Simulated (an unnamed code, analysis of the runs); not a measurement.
# Scatterers in a linear Hf chain, part 3 of 7

Aim: how strongly do single defects scatter electrons in this chain?

unnamed code; DFT PBE, plane waves, PAW; relaxation of a chain's period (the session's first sound run).

So far. Step 3 (The wire at its relaxed period): At the computed energy nearest the Fermi level there are 5 spin-up and 4 spin-down channels, and the thermal average gives 4.49 G₀. Step 4 (Relaxing the junction, 12 atoms, defect one Hf replaced …): The largest force component on a free atom ends at 0.004 eV/Å, under the limit of 0.03. Sn ends nearest to Hf at 2.59 Å and Hf at 2.59 Å.

### Step 5. Transmission between the leads, 12 atoms, defect one Hf replaced by Sn

This step: DFT PBE, plane waves, PAW; transmission of a junction in a chain (unnamed code).

The cell is now read as a scatterer between two semi-infinite leads, named by two sites one period apart. The scattering states in its self-consistent potential are matched to the leads' states at each energy. One point across is taken, as for a wire in vacuum.

input.yaml reads:

```yaml
crystal:
  lattice:
    - [7.5, 0.0, 0.0]
    - [0.0, 7.5, 0.0]
    - [0.0, 0.0, 30.5549102285]
  atoms:
    - { symbol: Hf, position: [0.5, 0.5, 0.0], spin: 0.06 }
    - { symbol: Hf, position: [0.5, 0.5, 0.085100643], spin: 0.06 }
    - { symbol: Hf, position: [0.5, 0.5, 0.170201287], spin: 0.06 }
    - { symbol: Hf, position: [0.5, 0.5, 0.25530193], spin: 0.06 }
    - { symbol: Hf, position: [0.5, 0.5, 0.3368024325], spin: 0.07 }
    - { symbol: Hf, position: [0.5, 0.5, 0.4151513394], spin: 0.07 }
    - { symbol: Sn, position: [0.5, 0.5, 0.5] }
    - { symbol: Hf, position: [0.5, 0.5, 0.5848486606], spin: 0.07 }
    - { symbol: Hf, position: [0.5, 0.5, 0.6631975675], spin: 0.07 }
    - { symbol: Hf, position: [0.5, 0.5, 0.74469807], spin: 0.06 }
    - { symbol: Hf, position: [0.5, 0.5, 0.829798713], spin: 0.06 }
    - { symbol: Hf, position: [0.5, 0.5, 0.914899357], spin: 0.06 }
magnetization:
  spin_polarized: true
kpoints:
  mp_grid: { grid: [1, 1, 4] }
scf:
  occupations: { method: fermi_dirac, width: 0.05 }
hamiltonian:
  xc: pbe
output:
  transmission:
    e_range: [-2, 2]
    de: 0.035
    kmesh: [1, 1]
    reduced_basis: true
    leads: [[11, 0]]
  dos: { projected: true, e_range: [-4, 3] }
  write_potential: true
  write_density: true
  volumetric_format: npy
  elf: true
```

On the command line:

```sh
dft run input.yaml --threads 4 --pin off --max-ram 8192MiB --backend cpu --events-out ev --progress --plain --runs-dir out
```

Numbers of over 12 decimals in the logs are rounded to 6 here.

The program printed:

```text
[...]
Crystal: 12 atoms, lattice volume = 1718.714 Å³
Basis set: ecut = 420 eV, 33703 PW (Γ)
Bands: 181, of which v1, the nominal top of the filled ones, is band 150 counted from 1 (149 counted from 0)
Symmetry: 16 space group operations
[...]
k-points: 3 of 4
[...]
Starting moments: Σ|m| = 0.7 μB on 11 of 12 sites
[...]
SCF iter   1: F=—  HF=-178909.729418 eV  |F-HF|=—  |Δ(HF+E_count)|=         —  Δρ=1.51e-2 (↑1.50e-2 ↓1.51e-2)  dr2=3.22e1  dr2_m=3.00e-3  M=0.239 μB ∫|m|=0.241 μB  β_m=0.30  ethr=3.10e-3  ⟨swp⟩=7.0  Hψ=3914  notcnv=0
[...]
SCF iter  22: F=-178911.391765 eV  HF=-178911.391765 eV  |F-HF|=5.24e-10  |Δ(HF+E_count)|=   2.36e-9  Δρ=1.68e-7 (↑1.13e-7 ↓1.68e-7)  dr2=1.10e-9  dr2_m=2.44e-10  M=3.520 μB ∫|m|=3.537 μB  ethr=1.00e-12  ⟨swp⟩=4.0  Hψ=2927  notcnv=0
SCF 1 converged in 22 iterations: F = -178911.391765 eV  dr2 = 1.10e-9
[...]
transmission: 78 of 468 steps passed
transmission: 117 of 468 steps passed
[...]
transmission: 468 of 468 steps passed
WARN: The output density's exchange-correlation potential varies sharply where the density is thin. Do not read a vacuum level from v_tot or v_xc, or from such a field of the output density. On a cell that repeats whose density bears no net charge and no dipole along the vacuum's axis use v_es (v_loc + v_h of the components); under efield.dipole_correction with no amplitude use v_es + v_field, which holds any externa [...]
SCF converged after 22 iterations
Magnetization: 3.5202 μB (151.7601 up, 148.2399 down)
Absolute magnetization: 3.5525 μB (∫|ρ↑−ρ↓|, with the PAW one-centre terms)
[...]
Per-site moments (μB) at R_I (Å): [(0.070630, 1.072600), (0.135270, 1.072600), (0.123712, 1.072600), (0.125517, 1.027224), (0.083315, 0.987502), (0.087020, 0.987502), (0.022987, 1.069424), (0.087020, 0.987502), (0.083315, 0.987502), (0.125517, 1.027224), (0.123712, 1.072600), (0.135270, 1.072600)]
Free energy (F): -178911.391765 eV
[...]
Internal energy: -178911.163299 eV  (E = F + TS)
E sigma→0 (E₀):  -178911.277532 eV
Entropy (-TS):   -0.228466 eV (-19.039 meV/atom)
Fermi energy:    0.213846 eV
[...]
--- Band table (eV; the first three rows and the last of 6) ---
  k-point 0 ↑: bands = [... 146 lower, -0.0707, -0.0707, -0.0537, -0.0537, 0.1064, 0.1305, 0.1881, 0.3174, ... 27 higher]
  k-point 1 ↑: bands = [... 146 lower, -0.2538, 0.0374, 0.1084, 0.1312, 0.1366, 0.1366, 0.1861, 0.3202, ... 27 higher]
  k-point 2 ↑: bands = [... 146 lower, -0.3810, 0.0818, 0.1321, 0.1841, 0.2751, 0.2887, 0.2887, 0.3231, ... 27 higher]
  k-point 2 ↓: bands = [... 146 lower, -0.2531, 0.3480, 0.4233, 0.4272, 0.4272, 0.4638, 0.4775, 0.4819, ... 27 higher]
--- Transmission ---
  basis      : 497 plane waves across, 39 finite elements along
  points     : 1, standing for a mesh of 1 x 1
[...]
crystal 0  : Hf1, at the sites [11, 0], period 2.6002 Å, over 18.20 Å; its Hamiltonian steps by up to 78.0 meV: too much for a lead, lay more layers or, if its atoms are ordered, name the step of that order
[...]
filled         : 24.5 meV under the level at which it is neutral
    channels       : 5.000000e0 up, 4.000000e0 down
[...]
junction   : crystal 0 to crystal 0, 0.60 to 28.56 Å
    transmission   : 2.654068e0 up, 2.744657e0 down
    error estimate : 9.476285e-4 up, 5.337463e-4 down from the reduction of the transverse basis, at the most 1.638805e-3 at 0.205000 eV
    conductance    : 3.7056e14 S/m² at 300 K (3.6990e14 on every other energy)
    error estimate : 0.2 % from the energy spacing and 0.0 % from band edges of the leads and from resonances (wavevectors taken as independent; lower de), 0.0 % from the reduction of the transverse basis, 6.6 % from the steps of its leads' Hamiltonians or their offsets (lay more layers), 1.1 % from the distance to neutral
    resistance     : 9.9915e-4 Ω µm² beyond half of each lead's own
```

Run time: 3.3 min. Hardware: 4 threads of Arm Neoverse V2, shared host; peak memory 5.5 GiB; 12 min of CPU time.

Numbers from this step:

```yaml
energy_at_zero_smearing: -178911.2775 eV
total_moment: 3.520 μB
absolute_moment: 3.553 μB
transmission_at_the_energy_nearest_the_fermi_level_spin_up: 2.654
transmission_at_the_energy_nearest_the_fermi_level_spin_down: 2.745
step_of_the_lead_s_hamiltonian: 78 meV
conductance_of_the_junction: 2.690 G₀
```

Table of transmission by energy, zero at the Fermi level:

| energy (eV) | spin up | spin down |
| --- | --- | --- |
| -2.0000 | 0.999 | 0.996 |
| -1.7550 | 0.998 | 0.993 |
| -1.5100 | 0.999 | 1.000 |
| -1.3350 | 1.31 | 0.982 |
| -1.2650 | 1.24 | 1.38 |
| -0.9850 | 1.48 | 0.770 |
| -0.7400 | 2.01 | 1.47 |
| -0.4950 | 2.64 | 2.26 |
| -0.2500 | 2.85 | 2.81 |
| -0.1800 | 2.83 | 2.83 |
| -0.0050 | 2.65 | 2.74 |
| 0.2400 | 2.18 | 2.54 |
| 0.4850 | 1.77 | 2.13 |
| 0.7650 | 1.26 | 1.36 |
| 1.0100 | 0.669 | 0.950 |
| 1.2550 | 0.493 | 0.584 |
| 1.5000 | 0.543 | 0.491 |
| 1.7450 | 0.930 | 0.970 |

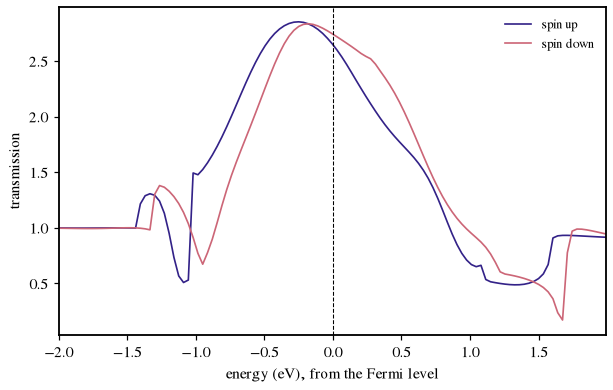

Transmission against energy.

Table of open channels of the lead by energy, zero at the Fermi level:

| energy (eV) | spin up | spin down |
| --- | --- | --- |
| -2.000 | 1 | 1 |
| -1.510 | 1 | 1 |
| -0.985 | 4 | 3 |
| -0.495 | 4 | 4 |
| -0.005 | 5 | 4 |
| 0.485 | 6 | 6 |
| 1.010 | 6 | 6 |
| 1.500 | 4 | 4 |

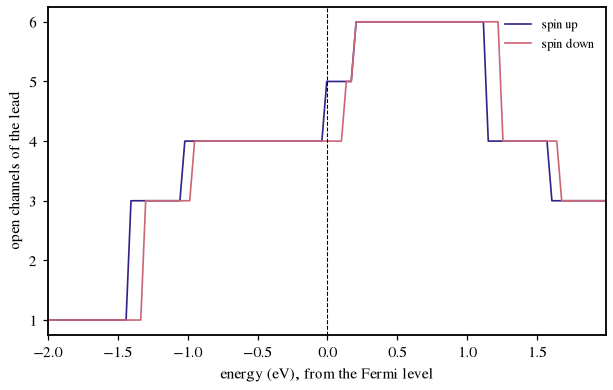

Open channels of the lead against energy.

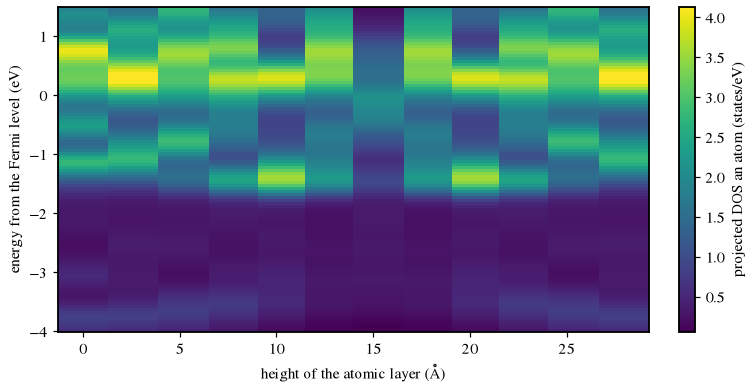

Projected DOS an atom over height of the atomic layer and energy from the Fermi level. Layers: Hf Hf Hf Hf Hf Hf Sn Hf Hf Hf Hf Hf (hydrogen named only where alone); broadened by a Gaussian of 0.15 eV, since few k-points sample the long cell.

Site moment by atom:

| atom | site moment (μB) |
| --- | --- |
| Hf1 | 0.071 |
| Hf2 | 0.135 |
| Hf3 | 0.124 |
| Hf4 | 0.126 |
| Hf5 | 0.083 |
| Hf6 | 0.087 |
| Sn7 | 0.023 |
| Hf8 | 0.087 |
| Hf9 | 0.083 |
| Hf10 | 0.126 |
| Hf11 | 0.124 |
| Hf12 | 0.135 |

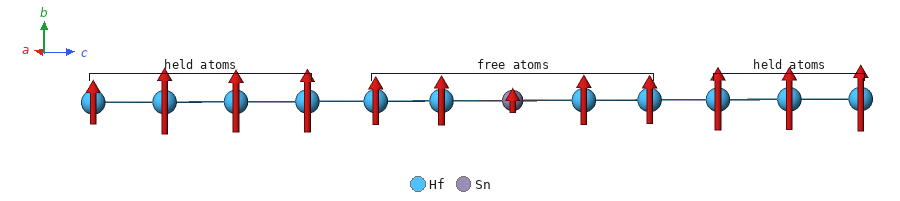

Site moment as arrows, the longest 0.135 μB. Up and down stand for the sign. Arrows give size and sign along the axis of quantisation, drawn up and down the page. Each arrow also spans its atom, so small moments look longer than they are.

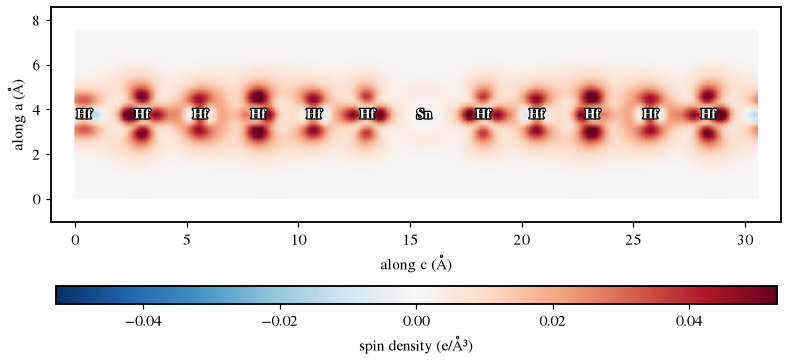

Spin density in the ca plane at fractional y = 0.500, with atoms of Hf and Sn within 0.2 Å of it.

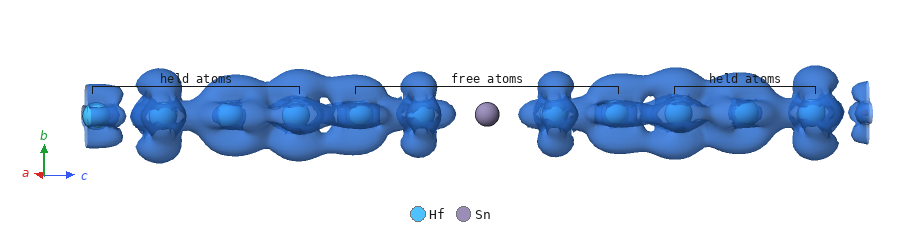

Surfaces of spin density = ±0.0094 e/Å³, which hold about 50 % of the integral of its size. The two colours are the two signs.

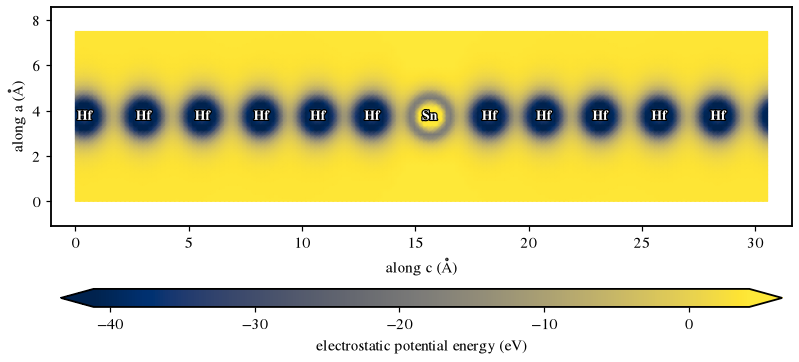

Electrostatic potential energy in the ca plane at fractional y = 0.500, with atoms of Hf and Sn within 0.2 Å of it. With pseudopotentials it is smooth inside the atoms' cores, unlike the true potential.

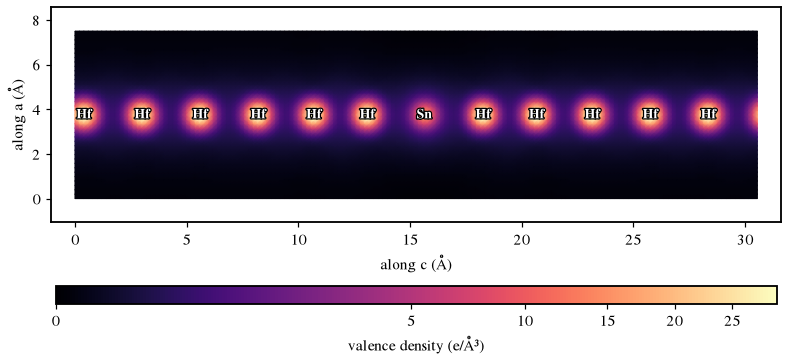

Valence density in the ca plane at fractional y = 0.500, with atoms of Hf and Sn within 0.2 Å of it. It is the smooth field of the valence electrons, not physical close to the nuclei. The colour scale is stretched toward low values.

By hand: the program gives 3.7056 × 10^14 S/m² over the cell's cross-section of 56.25 Å² = 5.625 × 10^-19 m², so one cell conducts 2.084 × 10^-4 S. Divided by G0 = 2e²/h = 7.748 × 10^-5 S this is 2.69 G0, a resistance of 4.80 kΩ.

The conductance is 2.69 G₀, with 5 spin-up and 4 spin-down channels open in the lead. The lead's Hamiltonian steps by 78.0 meV, which the program calls too much for a lead. The largest term of the program's error estimate is 7 %.

### Step 6. Landauer integrals, 12 atoms

This step: Landauer integrals over the computed T(E), interpolated linearly between its energies (analysis of the runs above).

Conductance and thermopower are moments of T(E) over the thermal window; sliding the window along E stands for a gate that leaves T(E) rigid.

Numbers from this step:

* conductance at 300 K, interpolated from T(E): 2.690 G₀
* thermopower at 300 K: 3.101 μV/K
* Lorenz number over L0: 0.9949
* spin polarisation of the transmission: -1.758 %

T(E) held rigid; rough near sharp steps of T(E). Conductance at 300 K against shift of the leads' level:

| shift of the leads' level (eV) | conductance at 300 K (G₀) |
| --- | --- |
| -1.50 | 1.00 |
| -1.25 | 1.23 |
| -1.00 | 1.09 |
| -0.75 | 1.70 |
| -0.50 | 2.43 |
| -0.25 | 2.82 |
| 0.00 | 2.69 |
| 0.25 | 2.35 |
| 0.50 | 1.92 |
| 0.75 | 1.35 |
| 1.00 | 0.829 |
| 1.25 | 0.550 |
| 1.50 | 0.524 |

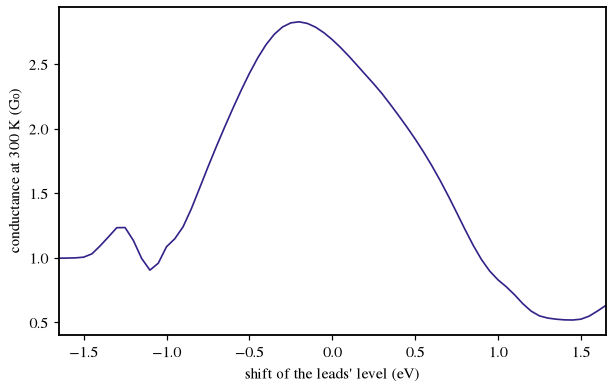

Conductance at 300 K against shift of the leads' level.

T(E) held rigid; rough near sharp steps of T(E). Thermopower at 300 K against shift of the leads' level:

| shift of the leads' level (eV) | thermopower at 300 K (μV/K) |
| --- | --- |
| -1.50 | -2.10 |
| -1.25 | 6.03 |
| -1.00 | -12.1 |
| -0.75 | -13.7 |
| -0.50 | -7.58 |
| -0.25 | -1.04 |
| 0.00 | 3.10 |
| 0.25 | 4.56 |
| 0.50 | 7.34 |
| 0.75 | 14.0 |
| 1.00 | 10.7 |
| 1.25 | 7.00 |
| 1.50 | -4.03 |

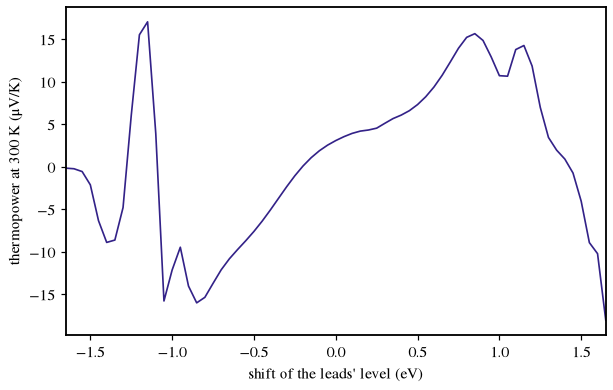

Thermopower at 300 K against shift of the leads' level.

The two levels move by half the bias each and T(E) is held rigid. Current from the zero-bias T(E) against bias:

| bias (V) | current from the zero-bias T(E) (μA) |
| --- | --- |
| 0.000 | 0 |
| 0.100 | 20.8 |
| 0.200 | 41.6 |
| 0.300 | 62.2 |
| 0.400 | 82.7 |
| 0.500 | 103 |
| 0.600 | 123 |
| 0.700 | 142 |
| 0.800 | 161 |
| 0.900 | 179 |
| 1.000 | 196 |
| 1.100 | 212 |
| 1.200 | 228 |
| 1.300 | 242 |
| 1.400 | 256 |
| 1.500 | 268 |
| 1.600 | 280 |
| 1.700 | 290 |
| 1.800 | 299 |
| 1.900 | 307 |
| 2.000 | 315 |

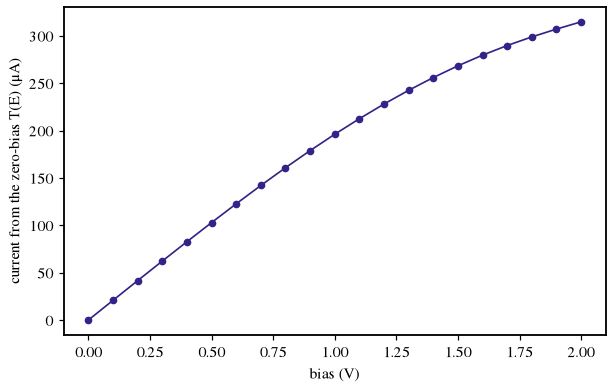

Current from the zero-bias T(E), plotted against bias.

By hand, Mott's formula: S = −(π²k²T/3e) d ln T/dE, and π²k²T/3e = 7.33 μV/K × eV at 300 K. The computed T is 5.54 at -0.075 eV and 5.22 at +0.065 eV (both spins added), so d ln T/dE ≈ -0.423 per eV and S ≈ 3.10 μV/K, against 3.10 from the integrals.

The thermopower is 3.10 μV/K. The Lorenz ratio is 0.99, where the Wiedemann-Franz law gives 1. Moving the level by up to 0.1 eV either way gives 1.9 to 3.9 μV/K.

(Continued in part 4 of 7.)

[Logs are printed without paths, hosts, clocks, repeated set-up lines and the standing remarks that a program may print on its own settings, such as how far it seeks lower states.]

[Hosts, paths, dates, database ids (printed as entryN), source tags and the programs' standing remarks are cut or masked in the printed files.]
